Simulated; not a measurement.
System: Es²⁺ (Z = 99, 97 electrons), configuration [Rn] 5f11. It is put inside a hard spherical wall of varying radius. The calculation used the in-house radial solver at this level: scalar-relativistic Kohn-Sham, LDA (Slater exchange, VWN5 correlation), spin-unpolarised, spherical densities, finite nucleus. Wanted, and plotted below: the outer orbital energies, on a scale that is linear within ±10 eV and logarithmic beyond.

The levels rise as the wall closes in: 5f goes from −19.3 eV at 20 bohr to 26.8 eV at 2 bohr and passes zero between 4 and 2 bohr. On compression 6d drops below 7s between 6 and 4 bohr; the level of higher l rises less. The fastest to rise is 7p (by 229.7 eV), the slowest 6s (by 43.6 eV): the wall presses hardest on the most extended orbitals.

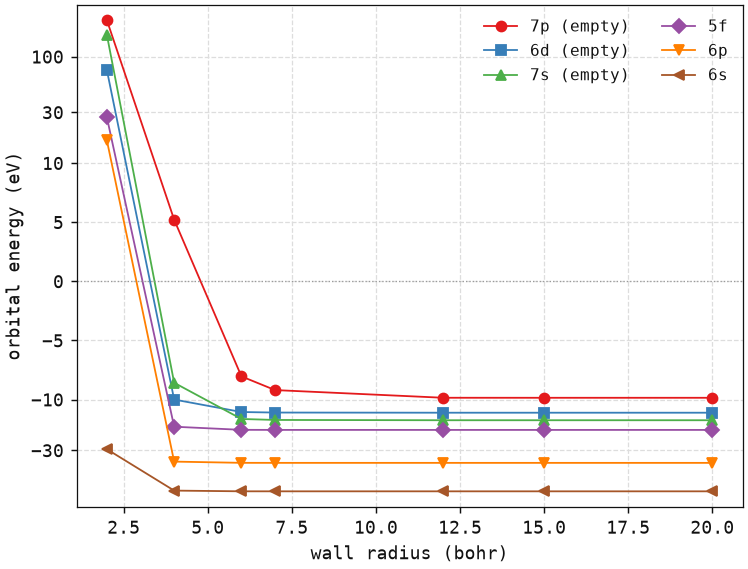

Run times: 7 timed runs behind this took 0.14 to 0.18 s of wall time each (median 0.18 s), on one thread (processor not recorded).
